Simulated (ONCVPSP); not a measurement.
* Element: astatine (At)
* Generator: ONCVPSP 4.0.1
* Type: optimised norm-conserving Vanderbilt (ONCV)
* Functional: PBE
* Relativity: scalar-relativistic
* Frozen core: [Xe] 4f14 5d10
* Valence charge: 7
* Reference configuration: 6s2 6p4.5 (charge +0.5)
* Partial waves: 6s: rc 1.85 bohr, ncon 4, nbas 7, qcut 2.8 1/bohr, 1 projector; 6p: rc 1.65 bohr, ncon 3, nbas 6, qcut 4.2 1/bohr, 2 projectors, debl 2.9 Ha
* Local potential: polynomial inside 1.35 bohr (lpopt 5, dvloc0 2 Ha)
* Core correction: polynomial model core, fcfact 0.65

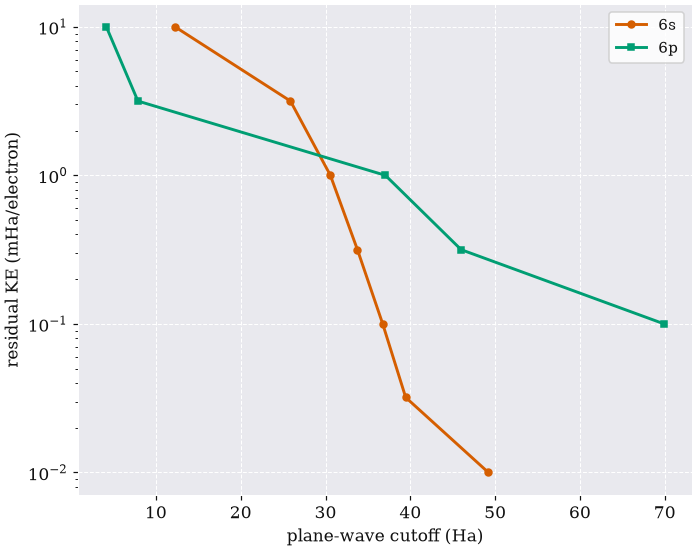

Residual kinetic energy of the pseudo-waves (the first of each channel, and further valence shells) beyond the plane-wave cutoff, as the generator prints it.

### Which wave is the hardest at 1 mHa per electron, and which settings govern it?

6p, with rc = 1.65 bohr and qcut = 4.2 1/bohr. The optimisation minimises, but can't always remove, the kinetic energy above qcut²/2 = 8.8 Ha, and a larger rc would as a rule soften the wave at some cost in transferability.

### Which cutoffs does the potential need for its occupied states?

37 Ha for 1 mHa and 70 Ha for 0.1 mHa per electron. The first is set by 6p.

### At which cutoff does each wave reach 1 mHa per electron?

6p: 37 Ha; 6s: 31 Ha.

The potential isn't sound: its ghost test gives GHOST(-) flagged for s at -122.9 eV, p at -1119.6 eV; GHOST(+) flagged for p at 13.5 eV.

The ONCVPSP run behind this needed 2.3 s of wall time on one thread (processor not recorded).
